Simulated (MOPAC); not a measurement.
**PM6-D3H4X run of C5H7F (SMILES FC1C=CCC1)**

What is the adiabatic ionisation energy of C5H7F at PM6-D3H4X? 

Program for the calculation: MOPAC 23.2.5.

## (1) The structure to begin with

C5H7F has 13 atoms, charge 0, and is taken as a singlet. SMILES: `FC1C=CCC1`. All atoms were displaced at random from a relaxed shape. The run starts from this shape.

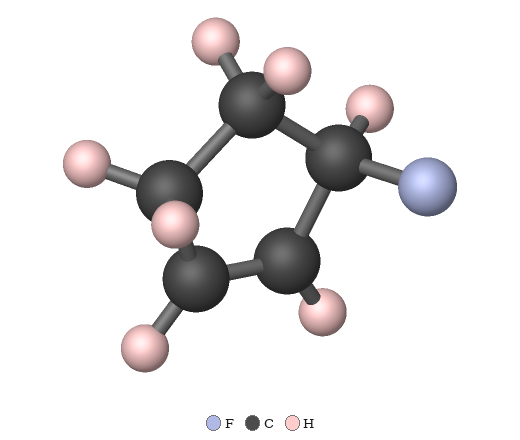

The structure, seen from a chosen angle (fluorine light blue, carbon dark grey, hydrogen pink).

## (2) A geometry optimisation at PM6-D3H4X

input.mop reads:

```
DISP EF GRADIENTS GNORM=0.02 CYCLES=300 BONDS SINGLET PM6-D3H4X AUX(PRECISION=9) THREADS=1
job C5H7F

F -0.334372 1 2.088506 1 0.694218 1
C -0.423500 1 0.685986 1 0.936163 1
C -1.348329 1 0.109093 1 -0.114201 1
C -0.659283 1 -0.554569 1 -1.036272 1
C 0.819226 1 -0.558967 1 -0.784994 1
C 0.926290 1 0.024290 1 0.640679 1
H -0.783111 1 0.564459 1 1.950356 1
H -2.409792 1 0.264487 1 -0.106001 1
H -1.098543 1 -1.046876 1 -1.899992 1
H 1.326968 1 0.019811 1 -1.534166 1
H 1.233577 1 -1.580002 1 -0.827716 1
H 1.055813 1 -0.776955 1 1.382971 1
H 1.720750 1 0.747579 1 0.733254 1
```

Command:

```bash
mopac input.mop
```

input.out:

```text
MOPAC v23.2.5
PM6-D3H4X CALCULATION RESULTS
[...]
 *  GNORM      - EXIT WHEN GRADIENT NORM DROPS BELOW 0.020
[...]
           Empirical Formula: C5 H7 F  =    13 atoms
      MOLECULAR POINT GROUP   :   C1
[...]
 CYCLE:     1 TIME:   0.004 TIME LEFT:  2.00D  GRAD.:    80.085 HEAT: -36.52340
[...]
 CYCLE:    52 TIME:   0.000 TIME LEFT:  2.00D  GRAD.:     0.018 HEAT: -40.48748
[...]
     SCF FIELD WAS ACHIEVED
[...]
                              SUM =        -40.48748 KCAL/MOL = FINAL HEAT OF FORMATION
          TOTAL ENERGY            =      -1178.43756 EV
          ELECTRONIC ENERGY       =      -4218.66193 EV
          CORE-CORE REPULSION     =       3040.22437 EV
          COSMO AREA              =        121.41 SQUARE ANGSTROMS
          COSMO VOLUME            =        110.32 CUBIC ANGSTROMS
          GRADIENT NORM           =          0.01824          =       0.00506 PER ATOM
          IONIZATION POTENTIAL    =         10.095209 EV
          HOMO LUMO ENERGIES (EV) =        -10.095  0.879
          NO. OF FILLED LEVELS    =         17
          MOLECULAR WEIGHT        =         86.1087         POINT GROUP:  C1
[...]
                             CARTESIAN COORDINATES
   1    F       -0.414965761     2.050928708     0.918674804
   2    C       -0.432192771     0.677203162     0.910055378
   3    C       -1.337423483     0.194620318    -0.204994227
   4    C       -0.666944190    -0.557304417    -1.085416680
   5    C        0.795875564    -0.697876541    -0.734129495
   6    C        0.979027483     0.132396182     0.562829964
   7    H       -0.785677446     0.374176738     1.918931409
   8    H       -2.378536879     0.469874318    -0.222387920
   9    H       -1.059455089    -1.038936509    -1.967408283
  10    H        1.429007836    -0.296364333    -1.557504775
  11    H        1.053278704    -1.766809472    -0.562013216
  12    H        1.360536942    -0.503549762     1.388341739
  13    H        1.693775820     0.968108040     0.392600650
[...]
              NET ATOMIC CHARGES AND DIPOLE CONTRIBUTIONS
  ATOM NO.   TYPE          CHARGE      No. of ELECS.   s-Pop       p-Pop
    1          F          -0.216864        7.2169     1.97262     5.24425
    2          C           0.128733        3.8713     1.12447     2.74679
    3          C          -0.252174        4.2522     1.12484     3.12734
    4          C          -0.097183        4.0972     1.11963     2.97756
    5          C          -0.265172        4.2652     1.09333     3.17184
    6          C          -0.321116        4.3211     1.10524     3.21588
    7          H           0.120300        0.8797     0.87970
    8          H           0.162888        0.8371     0.83711
    9          H           0.143043        0.8570     0.85696
   10          H           0.148546        0.8515     0.85145
   11          H           0.144859        0.8551     0.85514
   12          H           0.144410        0.8556     0.85559
[...]
 DIPOLE           X         Y         Z       TOTAL
 POINT-CHG.     0.525    -2.186    -0.227     2.260
 HYBRID         0.041     0.218    -0.047     0.227
 SUM            0.566    -1.968    -0.274     2.066
[...]
 * JOB ENDED NORMALLY *
[...]
```

Run time: 0.1 s. Hardware: 1 thread of Intel Xeon 6975P-C (Granite Rapids), shared host.

Step by step:

| step | energy from the first frame kept (eV) | largest force (eV/Å) |
| --- | --- | --- |
| 0 | 0.0000 | 1.8918 |
| 3 | -0.1266 | 0.4036 |
| 6 | -0.1408 | 0.2402 |
| 9 | -0.1459 | 0.0832 |
| 12 | -0.1484 | 0.0762 |
| 15 | -0.1528 | 0.1589 |
| 18 | -0.1590 | 0.1146 |
| 21 | -0.1629 | 0.0928 |
| 24 | -0.1667 | 0.1191 |
| 27 | -0.1702 | 0.0432 |
| 30 | -0.1716 | 0.0388 |
| 33 | -0.1719 | 0.0106 |
| 36 | -0.1719 | 0.0036 |
| 39 | -0.1719 | 0.0030 |
| 42 | -0.1719 | 0.0012 |
| 45 | -0.1719 | 0.0039 |
| 48 | -0.1719 | 0.0006 |
| 51 | -0.1719 | 0.0005 |

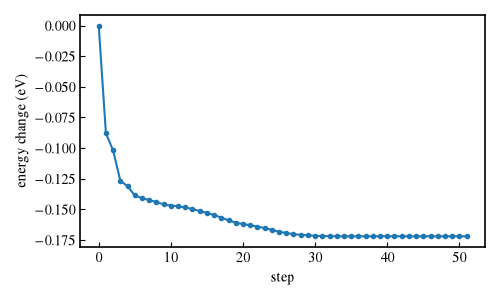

Energy along the run.

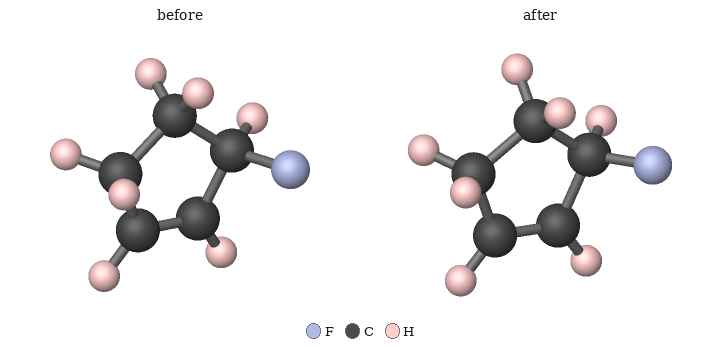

Before and after, at one scale.

After the run. Bond lengths: F1–C2 1.374 Å, C2–C3 1.515 Å, C3–C4 1.338 Å, C4–C5 1.511 Å, C2–C6 1.552 Å, C5–C6 1.551 Å, C2–H7 1.111 Å, C3–H8 1.077 Å, C4–H9 1.079 Å, C5–H10 1.114 Å, C5–H11 1.113 Å, C6–H12 1.110 Å, C6–H13 1.113 Å. Some angles: F1–C2–C3 109.3°, F1–C2–C6 109.9°, C3–C2–C6 105.5°, C2–C3–C4 111.3°, C3–C4–C5 112.6°, C4–C5–C6 105.0°, C2–C6–C5 105.5°, F1–C2–H7 105.7°, C3–C2–H7 113.0°, C6–C2–H7 113.4°.

## (3) The doublet cation: a structure relaxation at PM6-D3H4X

mol.mop reads:

```
PM6-D3H4X DISP DOUBLET CHARGE=1 CYCLES=300 GNORM=0.05 UHF THREADS=1 AUX(PRECISION=6)
C5H7F, PM6-D3H4X

F     -0.414966 +1     2.050929 +1     0.918675 +1
C     -0.432193 +1     0.677203 +1     0.910055 +1
C     -1.337423 +1     0.194620 +1    -0.204994 +1
C     -0.666944 +1    -0.557304 +1    -1.085417 +1
C      0.795876 +1    -0.697877 +1    -0.734129 +1
C      0.979027 +1     0.132396 +1     0.562830 +1
H     -0.785677 +1     0.374177 +1     1.918931 +1
H     -2.378537 +1     0.469874 +1    -0.222388 +1
H     -1.059455 +1    -1.038937 +1    -1.967408 +1
H      1.429008 +1    -0.296364 +1    -1.557505 +1
H      1.053279 +1    -1.766809 +1    -0.562013 +1
H      1.360537 +1    -0.503550 +1     1.388342 +1
H      1.693776 +1     0.968108 +1     0.392601 +1
```

Command:

```bash
mopac mol.mop
```

mol.out (excerpt; [...] marks lines left out):

```text
MOPAC v23.2.5
PM6-D3H4X CALCULATION RESULTS
[...]
 *  GNORM      - EXIT WHEN GRADIENT NORM DROPS BELOW 0.050
[...]
           Empirical Formula: C5 H7 F  =    13 atoms
      MOLECULAR POINT GROUP   :   C1
[...]
 CYCLE:     1 TIME:   0.008 TIME LEFT:  2.00D  GRAD.:   177.073 HEAT:  181.9722
[...]
 CYCLE:    53 TIME:   0.000 TIME LEFT:  2.00D  GRAD.:     0.045 HEAT:  174.9068
[...]
     SCF FIELD WAS ACHIEVED
[...]
                              SUM =        174.90677 KCAL/MOL = FINAL HEAT OF FORMATION
          TOTAL ENERGY            =      -1169.10307 EV
          ELECTRONIC ENERGY       =      -4191.95541 EV
          CORE-CORE REPULSION     =       3022.85234 EV
          COSMO AREA              =        122.19 SQUARE ANGSTROMS
          COSMO VOLUME            =        111.11 CUBIC ANGSTROMS
          GRADIENT NORM           =          0.04461          =       0.01237 PER ATOM
          IONIZATION POTENTIAL    =         16.254281 EV
          ALPHA SOMO LUMO (EV)    =        -16.254 -6.806
          BETA  SOMO LUMO (EV)    =        -17.201 -8.534
          NO. OF ALPHA ELECTRONS  =         17
          NO. OF BETA  ELECTRONS  =         16
          MOLECULAR WEIGHT        =         86.1087         POINT GROUP:  C1
[...]
                             CARTESIAN COORDINATES
[...]
              NET ATOMIC CHARGES AND DIPOLE CONTRIBUTIONS
  ATOM NO.   TYPE          CHARGE      No. of ELECS.   s-Pop       p-Pop
    1          F          -0.084591        7.0846     1.97436     5.11023
    2          C          -0.004708        4.0047     1.13466     2.87004
    3          C           0.040588        3.9594     1.20382     2.75559
    4          C           0.182698        3.8173     1.18554     2.63177
    5          C          -0.375608        4.3756     1.10745     3.26816
    6          C          -0.281304        4.2813     1.10733     3.17398
    7          H           0.207506        0.7925     0.79249
    8          H           0.215095        0.7849     0.78491
    9          H           0.198775        0.8012     0.80123
   10          H           0.254669        0.7453     0.74533
   11          H           0.251204        0.7488     0.74880
   12          H           0.193285        0.8067     0.80672
[...]
                    (S**2)  =    0.752677
[...]
 * JOB ENDED NORMALLY *
[...]
```

Run time: 0.16 s. Hardware: 1 thread of Intel Xeon 6975P-C (Granite Rapids), shared host.

The path in brief:

| step | energy from the first frame kept (eV) | largest force (eV/Å) |
| --- | --- | --- |
| 0 | 0.0000 | 5.4654 |
| 3 | -0.2831 | 0.6925 |
| 6 | -0.2928 | 0.1899 |
| 9 | -0.2960 | 0.1118 |
| 12 | -0.2968 | 0.0787 |
| 15 | -0.2983 | 0.0845 |
| 18 | -0.3005 | 0.0862 |
| 21 | -0.3027 | 0.0317 |
| 24 | -0.3036 | 0.0205 |
| 27 | -0.3040 | 0.0303 |
| 30 | -0.3044 | 0.0245 |
| 33 | -0.3050 | 0.0396 |
| 36 | -0.3056 | 0.0393 |
| 39 | -0.3061 | 0.0209 |
| 42 | -0.3063 | 0.0076 |
| 45 | -0.3064 | 0.0056 |
| 48 | -0.3064 | 0.0022 |
| 51 | -0.3064 | 0.0016 |
| 52 | -0.3064 | 0.0009 |

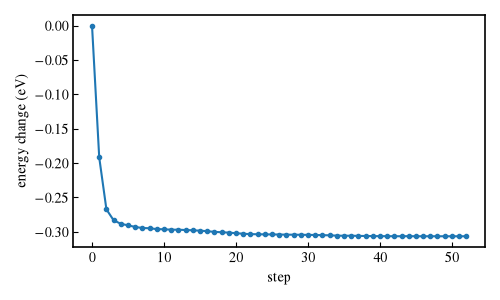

Energy along the run.

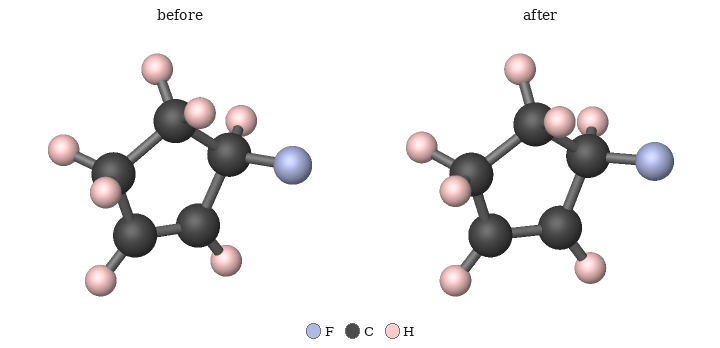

Before and after, at one scale.

After the run. Bond lengths: F1–C2 1.362 Å, C2–C3 1.501 Å, C3–C4 1.427 Å, C4–C5 1.459 Å, C2–C6 1.550 Å, C5–C6 1.544 Å, C2–H7 1.133 Å, C3–H8 1.094 Å, C4–H9 1.096 Å, C5–H10 1.140 Å, C5–H11 1.139 Å, C6–H12 1.118 Å, C6–H13 1.122 Å. Some angles: F1–C2–C3 110.1°, F1–C2–C6 112.2°, C3–C2–C6 105.6°, C2–C3–C4 109.8°, C3–C4–C5 110.8°, C4–C5–C6 107.3°, C2–C6–C5 105.2°, F1–C2–H7 106.4°, C3–C2–H7 110.6°, C6–C2–H7 112.1°.

## (4) Outcome

At PM6-D3H4X:

```
                                                               quantity           value
                              run 1, PM6-D3H4X: total energy at the end    -43.30678 Eh
                                        run 1, PM6-D3H4X: dipole moment          2.07 D
                                          run 1, PM6-D3H4X: HOMO energy       -10.10 eV
                                          run 1, PM6-D3H4X: LUMO energy         0.88 eV
                                        run 1, PM6-D3H4X: HOMO–LUMO gap        10.97 eV
                                    run 1, PM6-D3H4X: dispersion energy    -6.05 kJ/mol
                                    run 1, PM6-D3H4X: heat of formation  -40.5 kcal/mol
                                doublet cation: total energy at the end    -42.96375 Eh
                             doublet cation: HOMO energy (over α and β)       -16.25 eV
                             doublet cation: LUMO energy (over α and β)        -8.53 eV
                                      doublet cation: dispersion energy    -6.12 kJ/mol
                                      doublet cation: heat of formation  174.9 kcal/mol
                                                   doublet cation: ⟨S²⟩           0.753
adiabatic ionisation energy (to the doublet cation, no zero-point term)        9.340 eV
```

The adiabatic ionisation energy (to the doublet cation, no zero-point term) is 9.34 eV (901 kJ/mol). The optimisation (run 1, PM6-D3H4X) took 51 steps and changed the energy by -0.172 eV. The optimisation (doublet cation) took 52 steps and changed the energy by -0.306 eV.
